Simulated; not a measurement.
# Simulated STM of W(100)-(3x1)-I, hollow site, part 3 of 3

Aim: Tersoff-Hamann images and vacuum spectra of W(100)-(3x1)-I, hollow site.

Plane-wave DFT, PBE-D3(BJ), built-in PAW (the session's first sound run).

So far, work function, upper face (eV): step 2 (relaxation) 3.72; step 3 (band densities for the images) 3.74.

## 4. Another functional: hamiltonian.xc = "lda"

This step: plane-wave DFT, LDA, built-in PAW; Tersoff-Hamann images, but for the change named below.

The geometry is kept and the functional is LDA; other changes against the main runs: but for the change named below files and no dispersion term, which doesn't act on the electrons.

Input file input.yaml:

```yaml
crystal:
  lattice:
    - [9.48, 0.0, 0.0]
    - [0.0, 3.16, 0.0]
    - [0.0, 0.0, 25.4246861999]
  atoms:
    - { symbol: W, position: [1.7e-09, 0.0, 0.3343207438] }
    - { symbol: W, position: [0.3333333317, 0.0, 0.3343207438] }
    - { symbol: W, position: [0.6666666667, 0.0, 0.3343207438] }
    - { symbol: W, position: [0.1666666667, 0.5, 0.3964650702] }
    - { symbol: W, position: [0.5000000017, 0.5, 0.3964650702] }
    - { symbol: W, position: [0.8333333317, 0.5, 0.3964650702] }
    - { symbol: W, position: [-0.0020468991, 0.0, 0.4579226821] }
    - { symbol: W, position: [0.3353802325, 0.0, 0.4579226821] }
    - { symbol: W, position: [0.6666666667, 0.0, 0.4581149372] }
    - { symbol: W, position: [0.1666666667, 0.5, 0.5182655335] }
    - { symbol: W, position: [0.5004628897, 0.5, 0.5227534879] }
    - { symbol: W, position: [0.8328704436, 0.5, 0.5227534879] }
    - { symbol: W, position: [0.0131061145, 0.0, 0.5803045734] }
    - { symbol: W, position: [0.3202272189, 0.0, 0.5803045734] }
    - { symbol: W, position: [0.6666666667, 0.0, 0.5781082071] }
    - { symbol: I, position: [0.1666666667, 0.5, 0.6585518805] }
kpoints:
  mp_grid: { grid: [8, 20, 1] }
hamiltonian:
  xc: lda
scf:
  occupations: { method: fermi_dirac, width: 0.05 }
  convergence: { dr2_threshold: 1.0e-09 }
  n_extra_bands: 31
efield:
  axis: 3
  dipole_correction: true
  ramp_position: 0.97
  ramp_width: 0.06
output:
  band_densities: [{ e_range: [-0.7, 0] }, { e_range: [0, 0.7] }]
  write_potential: true
  write_density: true
  volumetric_format: npy
```

On the command line:

```
$ dft run input.yaml --threads 4 --pin off --max-ram 12288MiB --backend cpu --events-out ev --progress --plain --runs-dir out
```

Numbers of over 12 decimals in the logs are rounded to 6 here.

The log of the run:

```text
[...]
Crystal: 16 atoms, lattice volume = 761.642 Å³
Basis set: ecut = 420 eV, 14913 PW (Γ)
Bands: 145, of which v1, the nominal top of the filled ones, is band 114 counted from 1 (113 counted from 0)
Symmetry: 4 space group operations
[...]
k-points: 55 of 160
[...]
SCF iter   1: F=—  HF=-159288.307637 eV  |F-HF|=—  |Δ(HF+E_count)|=         —  Δρ=7.47e-3  dr2=1.18e0  ethr=1.77e-3  p=0.086 e·Å  D=2.04e-2 V/Å  ΔV_dip=-0.52 eV  dr2_dipole=5.83e-2  V_vac-E_F(+/−)=4.16/4.68 eV  ⟨swp⟩=9.7  Hψ=37676  notcnv=0  defer=295
[...]
SCF iter  12: F=-159288.152060 eV  HF=-159288.152060 eV  |F-HF|=0.00e0  |Δ(HF+E_count)|=   1.08e-9  Δρ=1.23e-7  dr2=3.51e-10  ethr=1.00e-12  p=0.086 e·Å  D=2.04e-2 V/Å  ΔV_dip=-0.52 eV  dr2_dipole=1.87e-11  V_vac-E_F(+/−)=4.02/4.54 eV  ⟨swp⟩=14.1  Hψ=26843  notcnv=0
SCF 1 converged in 12 iterations: F = -159288.152060 eV  dr2 = 3.51e-10
[...]
SCF converged after 12 iterations
Free energy (F): -159288.152060 eV
[...]
Internal energy: -159288.014745 eV  (E = F + TS)
E sigma→0 (E₀):  -159288.083402 eV
Entropy (-TS):   -0.137316 eV (-8.582 meV/atom)
Fermi energy:    4.658368 eV
Dipole field:    D = 0.020397 V/Å  (p = 0.085853 e·Å, saw-weighted, corrected)
Work function:   Φ+ = 4.0236 eV   Φ− = 4.5422 eV
[...]
--- Band table (eV; the first three rows and the last of 55) ---
  k-point 0: bands = [... 110 lower, 4.0985, 4.1700, 4.3723, 4.4171, 4.7222, 4.8233, 4.9312, 5.0697, ... 27 higher]
  k-point 1: bands = [... 110 lower, 4.1212, 4.1781, 4.3860, 4.4634, 4.5143, 4.8269, 4.8897, 4.9953, ... 27 higher]
  k-point 2: bands = [... 110 lower, 4.1670, 4.1804, 4.2821, 4.4375, 4.5987, 4.7107, 4.7382, 5.0541, ... 27 higher]
  k-point 54: bands = [... 110 lower, 4.5635, 4.7452, 4.8632, 4.8911, 5.2832, 5.5437, 5.7732, 5.9626, ... 27 higher]
--- Band densities, each state counted as filled ---
  window                                       electrons  max residual (eV)  cut levels
  e_range: [-0.7, 0]                           11.837500             4.5e-6           0
  e_range: [0, 0.7]                             9.587500             4.7e-4           0
```

Wall time 3.7 min (4 threads of Intel Xeon Platinum 8259CL at 2.50GHz (Skylake/Cascade Lake), shared host); peak memory 6.4 GiB.

Numbers from this step:

```yaml
energy_at_zero_smearing: -159288.0834 eV
work_function_upper_face: 4.024 eV
work_function_lower_face: 4.542 eV
dipole_along_the_normal: 0.08585 e·Å
decay_constant_at_minus_0p7_v: 1.197 Å⁻¹
decay_constant_at_plus_0p7_v: 1.073 Å⁻¹
step_between_the_vacuum_levels: -0.5186 eV
```

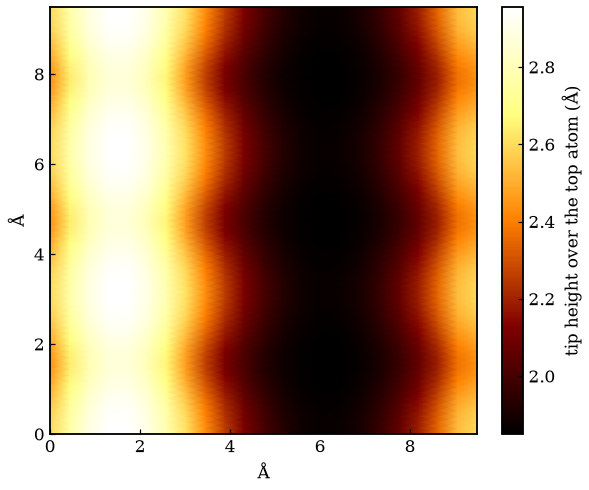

Tip height over the top atom over a1 and a2. Constant current at the density 1.219e-04 e/Å^3, sample bias -0.7 V. The cell is repeated, with its origin at the lower left corner.

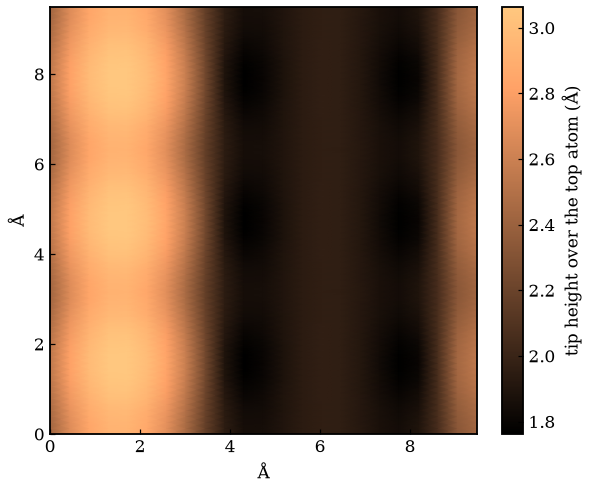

Tip height over the top atom over a1 and a2. Constant current at the density 1.706e-04 e/Å^3, sample bias +0.7 V. The cell is repeated, with its origin at the lower left corner.

The work function comes to 4.02 eV, +0.29 eV from the first level.

## 5. Another functional: hamiltonian.xc = "r2scan"

This step: plane-wave DFT, r2SCAN, built-in PAW; Tersoff-Hamann images, but for the change named below.

The geometry is kept and the functional is r2SCAN; other changes against the main runs: but for the change named below files, cutoff 420 → 500 and no dispersion term, which doesn't act on the electrons.

input.yaml, as its differences from that of step 4:

```diff
@@ -25,3 +25,3 @@
 hamiltonian:
-  xc: lda
+  xc: r2scan
 scf:
```

The log of the run:

```text
[...]
Crystal: 16 atoms, lattice volume = 761.642 Å³
Basis set: ecut = 500 eV, 19365 PW (Γ), exchange–correlation on 288×96×768 points (64 copies of the dense FFT grid, shifted against one another)
Bands: 145, of which v1, the nominal top of the filled ones, is band 114 counted from 1 (113 counted from 0)
Symmetry: 4 space group operations
[...]
k-points: 55 of 160
[...]
SCF iter   1: F=—  HF=-163472.215463 eV  |F-HF|=—  |Δ(HF+E_count)|=         —  Δρ=7.31e-3  dr2=1.49e0  dr2_τ=7.29e-1  ethr=1.77e-3  p=0.086 e·Å  D=2.04e-2 V/Å  ΔV_dip=-0.52 eV  dr2_dipole=5.42e-2  V_vac-E_F(+/−)=3.92/4.44 eV  ⟨swp⟩=9.8  Hψ=37812  notcnv=0  defer=358
[...]
SCF iter  13: F=-163472.315732 eV  HF=-163472.315732 eV  |F-HF|=8.15e-10  |Δ(HF+E_count)|=  9.31e-10  Δρ=1.30e-7  dr2=1.80e-10  dr2_τ=1.75e-11  ethr=1.00e-12  p=0.080 e·Å  D=1.91e-2 V/Å  ΔV_dip=-0.49 eV  dr2_dipole=1.53e-13  V_vac-E_F(+/−)=3.73/4.22 eV  ⟨swp⟩=15.7  Hψ=29354  notcnv=0
SCF 1 converged in 13 iterations: F = -163472.315732 eV  dr2 = 1.80e-10
[...]
SCF converged after 13 iterations
Free energy (F): -163472.315732 eV
[...]
Internal energy: -163472.181930 eV  (E = F + TS)
E sigma→0 (E₀):  -163472.248831 eV
Entropy (-TS):   -0.133802 eV (-8.363 meV/atom)
Fermi energy:    4.936886 eV
Dipole field:    D = 0.019080 V/Å  (p = 0.080311 e·Å, saw-weighted, corrected)
Work function:   Φ+ = 3.7339 eV   Φ− = 4.2190 eV
[...]
--- Band table (eV; the first three rows and the last of 55) ---
  k-point 0: bands = [... 110 lower, 4.3282, 4.3800, 4.7112, 4.7991, 4.9684, 5.1056, 5.1754, 5.3655, ... 27 higher]
  k-point 1: bands = [... 110 lower, 4.3675, 4.4254, 4.6960, 4.7085, 4.8826, 5.1163, 5.1818, 5.2951, ... 27 higher]
  k-point 2: bands = [... 110 lower, 4.4150, 4.4581, 4.5209, 4.7133, 4.8954, 4.9941, 5.0962, 5.3629, ... 27 higher]
  k-point 54: bands = [... 110 lower, 4.7682, 5.0846, 5.0973, 5.1517, 5.5491, 5.9677, 6.1213, 6.3357, ... 27 higher]
--- Band densities, each state counted as filled ---
  window                                       electrons  max residual (eV)  cut levels
  e_range: [-0.7, 0]                           11.287500             3.9e-6           0
  e_range: [0, 0.7]                             8.762500             3.1e-4           0
```

Run time: 6.8 min. Hardware: 4 threads; peak memory 9.1 GiB.

This step gave:

```yaml
energy_at_zero_smearing: -163472.2488 eV
work_function_upper_face: 3.734 eV
work_function_lower_face: 4.219 eV
dipole_along_the_normal: 0.08031 e·Å
decay_constant_at_minus_0p7_v: 1.183 Å⁻¹
decay_constant_at_plus_0p7_v: 1.068 Å⁻¹
step_between_the_vacuum_levels: -0.4851 eV
```

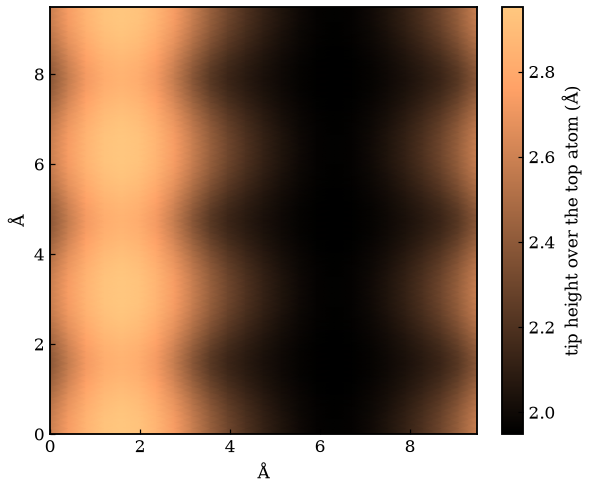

Tip height over the top atom over a1 and a2. Constant current at the density 1.024e-04 e/Å^3, sample bias -0.7 V. The cell is repeated, with its origin at the lower left corner.

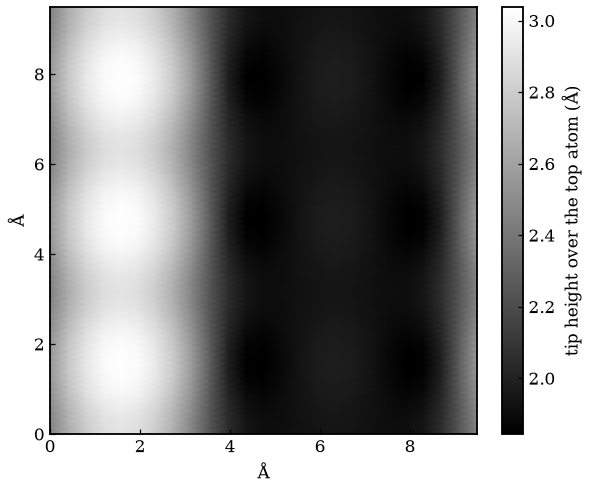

Tip height over the top atom over a1 and a2. Constant current at the density 1.302e-04 e/Å^3, sample bias +0.7 V. The cell is repeated, with its origin at the lower left corner.

The work function comes to 3.73 eV, -0.00 eV from the first level.

## 6. The same run with other settings

This step: plane-wave DFT, PBE-D3(BJ), built-in PAW; Tersoff-Hamann images.

A run with a changed input: it repeats the earlier run that gave the images with kpoints.mp_grid.grid from [8, 20, 1] to [2, 5, 1]; its output block differs too.

input.yaml, as its differences from that of step 5:

```diff
@@ -23,5 +23,6 @@
 kpoints:
-  mp_grid: { grid: [8, 20, 1] }
+  mp_grid: { grid: [2, 5, 1] }
 hamiltonian:
-  xc: r2scan
+  xc: pbe
+  dispersion: d3bj
 scf:
```

The log of the run:

```text
[...]
Crystal: 16 atoms, lattice volume = 761.642 Å³
Basis set: ecut = 420 eV, 14913 PW (Γ)
Bands: 145, of which v1, the nominal top of the filled ones, is band 114 counted from 1 (113 counted from 0)
Symmetry: 4 space group operations
[...]
k-points: 6 of 10
[...]
SCF iter   1: F=—  HF=-163279.189511 eV  |F-HF|=—  |Δ(HF+E_count)|=         —  Δρ=6.80e-3  dr2=1.61e0  ethr=1.77e-3  p=0.086 e·Å  D=2.04e-2 V/Å  ΔV_dip=-0.52 eV  dr2_dipole=2.80e-1  V_vac-E_F(+/−)=3.76/4.28 eV  ⟨swp⟩=9.8  Hψ=4129  notcnv=0  defer=25
[...]
SCF iter  13: F=-163279.071022 eV  HF=-163279.071022 eV  |F-HF|=4.07e-10  |Δ(HF+E_count)|=   1.02e-9  Δρ=7.72e-8  dr2=1.91e-10  ethr=1.00e-12  p=0.098 e·Å  D=2.32e-2 V/Å  ΔV_dip=-0.59 eV  dr2_dipole=2.89e-11  V_vac-E_F(+/−)=3.66/4.25 eV  ⟨swp⟩=14.7  Hψ=2934  notcnv=0
SCF 1 converged in 13 iterations: F = -163279.071022 eV  dr2 = 1.91e-10
[...]
SCF converged after 13 iterations
Free energy (F): -163279.071022 eV
[...]
Internal energy: -163278.933765 eV  (E = F + TS)
E sigma→0 (E₀):  -163279.002394 eV
Entropy (-TS):   -0.137257 eV (-8.579 meV/atom)
Fermi energy:    5.012893 eV
Dipole field:    D = 0.023193 V/Å  (p = 0.097623 e·Å, saw-weighted, corrected)
Work function:   Φ+ = 3.6617 eV   Φ− = 4.2514 eV
[...]
--- Band table (eV; the first three rows and the last of 6) ---
  k-point 0: bands = [... 110 lower, 4.4186, 4.4961, 4.7218, 4.7563, 5.0423, 5.1642, 5.2555, 5.4076, ... 27 higher]
  k-point 1: bands = [... 110 lower, 4.4412, 4.4779, 4.7477, 4.8517, 4.8989, 5.0240, 5.1227, 5.2600, ... 27 higher]
  k-point 2: bands = [... 110 lower, 5.1202, 5.1345, 5.2184, 5.2642, 5.2828, 5.6062, 5.6687, 5.7190, ... 27 higher]
  k-point 5: bands = [... 110 lower, 4.9081, 4.9581, 4.9904, 5.1771, 5.2256, 5.7625, 5.8641, 6.1577, ... 27 higher]
--- Band densities, each state counted as filled ---
  window                                       electrons  max residual (eV)  cut levels
  e_range: [-0.7, 0]                           10.600000             4.2e-6           0
  e_range: [0, 0.7]                             9.800000             3.3e-4           0
```

Run time: 25 s. Hardware: 4 threads; peak memory 2.5 GiB; 96 s of CPU time.

| quantity | this run | earlier run | difference |
| --- | --- | --- | --- |
| work function, upper face (eV) | 3.662 | 3.736 | -0.074 |
| work function, lower face (eV) | 4.251 | 4.251 | 8.6e-4 |
| dipole along the normal (e·Å) | 0.09762 | 0.08524 | 0.012 |
| decay constant at -0.7 V (Å⁻¹) | 1.130 | 1.153 | -0.023 |
| corrugation at -0.7 V, setpoint from 2.5 Å (Å) | 1.213 | 1.097 | 0.12 |
| decay constant at +0.7 V (Å⁻¹) | 0.9999 | 1.025 | -0.025 |
| corrugation at +0.7 V, setpoint from 2.5 Å (Å) | 1.232 | 1.335 | -0.10 |

What moves beyond 0.01 in its unit (for the dipole 0.5 % and 5e-5 e·Å, for corrugations under 0.1 Å a tenth of their size): dipole along the normal (+0.0124 e·Å), corrugation at -0.7 V, setpoint from 2.5 Å (+0.116 Å), corrugation at +0.7 V, setpoint from 2.5 Å (-0.103 Å), work function, upper face (-0.0739 eV) and decay constant at +0.7 V (-0.0252 Å⁻¹), among others.

The change shows in the results, which are not taken further.

## 7. Varying the input

An input spoilt on purpose, to show how the run answers: it repeats the earlier run that gave the images with efield.axis from 3 to 2, and scf.max_iter set to 60; its output block differs too.

input.yaml, as its differences from that of step 6:

```diff
@@ -23,3 +23,3 @@
 kpoints:
-  mp_grid: { grid: [2, 5, 1] }
+  mp_grid: { grid: [8, 20, 1] }
 hamiltonian:
@@ -31,4 +31,5 @@
   n_extra_bands: 31
+  max_iter: 60
 efield:
-  axis: 3
+  axis: 2
   dipole_correction: true
```

The log of the run:

```text
scf.n_extra_bands = 31 over 114 filled bands (N_el = 227.0): the run solves 145 bands
Engine: dft, x86_64-unknown-linux-gnu
Pseudopotentials: kind: paw
Pseudopotential: W, paw, valence charge 14, recommended cutoff 420 eV (normal), W.paw
Pseudopotential: I, paw, valence charge 17, recommended cutoff 420 eV (normal), I.paw
Functional definition: PBE
  parameter kappa = 0.804
  parameter beta = 0.066725
  exchange = pbe_x(kappa = kappa, mu = beta*pi^2/3)
  correlation = pbe_c(beta = beta)
Crystal: 16 atoms, lattice volume = 761.642 Å³
Basis set: ecut = 420 eV, 14913 PW (Γ)
Bands: 145, of which v1, the nominal top of the filled ones, is band 114 counted from 1 (113 counted from 0)
Symmetry: 2 space group operations
k-points: 55 of 160 (time reversal used)
Non-local potential: W, projectors of the file, l = 0: 3, l = 1: 2, l = 2: 2, l = 3: 1
Non-local potential: I, projectors of the file, l = 0: 2, l = 1: 2, l = 2: 2, l = 3: 2
PAW form: soft (Blöchl's): semilocal exchange-correlation on the pseudo side does not see the compensation charge
PAW one-centre angular grid: W, 590 points (default); XC on 64 Gauss nodes
PAW one-centre angular grid: I, 590 points (default); XC on 64 Gauss nodes
Initial density: superposition of atomic densities (neutral atoms: chi_scale 0, normalization atom), corrected by the library's trained network
Initial wavefunctions: pseudopotential atomic-orbital guess
Functional: x = pbe(κ = 0.804, μ = 0.219515), c = pbe(β = 0.066725)
Error: efield: ion 0 (W) at fractional coordinate 0.0000 along the field axis lies inside the sawtooth ramp with 2 of the planes that the density is read on at each end, [0.8867, 0.1133] — the ramp must sit in vacuum (an ion there feels the fictitious reversed slope); set or move the ramp (efield.ramp_position / ramp_width) or move the geometry
```

The job ended after 1.3 s (4 threads; peak memory 2.3 GiB).

The input was rejected at the start.

The program's message: “Error: efield: ion 0 (W) at fractional coordinate 0.0000 along the field axis lies inside the sawtooth ramp with 2 of the planes that the density is read on at each end, [0.8867, 0.1133] — the ramp mu …”

The fault put into the input: the field along an axis without vacuum.

## 8. What came out

| Quantity | Value |
| --- | --- |
| work function | 3.74 eV |
| filled states, sample bias -0.2 V, setpoint the mean density at 2.5 Å | corrugation 1.0 Å, highest 1.6 Å off the nearest upper atom (I) |
| filled states, sample bias -0.2 V, setpoint the mean density at 4 Å | corrugation 0.81 Å, highest 1.6 Å off the nearest upper atom (I) |
| filled states, sample bias -0.7 V, setpoint the mean density at 2.5 Å | corrugation 1.1 Å, highest 1.6 Å off the nearest upper atom (I) |
| filled states, sample bias -0.7 V, setpoint the mean density at 4 Å | corrugation 0.84 Å, highest 1.6 Å off the nearest upper atom (I) |
| filled states, sample bias -1.5 V, setpoint the mean density at 2.5 Å | corrugation 1.3 Å, highest over I |
| filled states, sample bias -1.5 V, setpoint the mean density at 4 Å | corrugation 1.0 Å, highest 1.6 Å off the nearest upper atom (I) |
| empty states, sample bias +0.2 V, setpoint the mean density at 2.5 Å | corrugation 1.2 Å, highest over I |
| empty states, sample bias +0.2 V, setpoint the mean density at 4 Å | corrugation 1.1 Å, highest over I |
| empty states, sample bias +0.7 V, setpoint the mean density at 2.5 Å | corrugation 1.3 Å, highest over I |
| empty states, sample bias +0.7 V, setpoint the mean density at 4 Å | corrugation 0.97 Å, highest over I |
| empty states, sample bias +1.5 V, setpoint the mean density at 2.5 Å | corrugation 1.3 Å, highest over I |
| empty states, sample bias +1.5 V, setpoint the mean density at 4 Å | corrugation 0.76 Å, highest over I |

The bright spots lie over a site between the upper atoms or, by bias and height, over I in the filled states and over I in the empty states, with corrugations from 0.76 to 1.3 Å. Between 3 and 5 Å the density falls as exp(−2κz) with κ from 0.96 to 1.19 Å⁻¹, so the current drops by a factor of 6.8 to 11 per ångström. The Tersoff-Hamann model takes an s-wave tip and leaves out forces between tip and sample. Images nearer than 3 Å are at the edge of what it can describe. The in-plane cell was held at the value typed in, not relaxed. Spin-orbit coupling is left out, which matters for the bands of elements this heavy.

[Logs are printed without paths, hosts, clocks, repeated set-up lines and the standing remarks that a program may print on its own settings, such as how far it seeks lower states.]

[Hosts, paths, dates, database ids (printed as entryN), source tags and the programs' standing remarks are cut or masked in the printed files.]
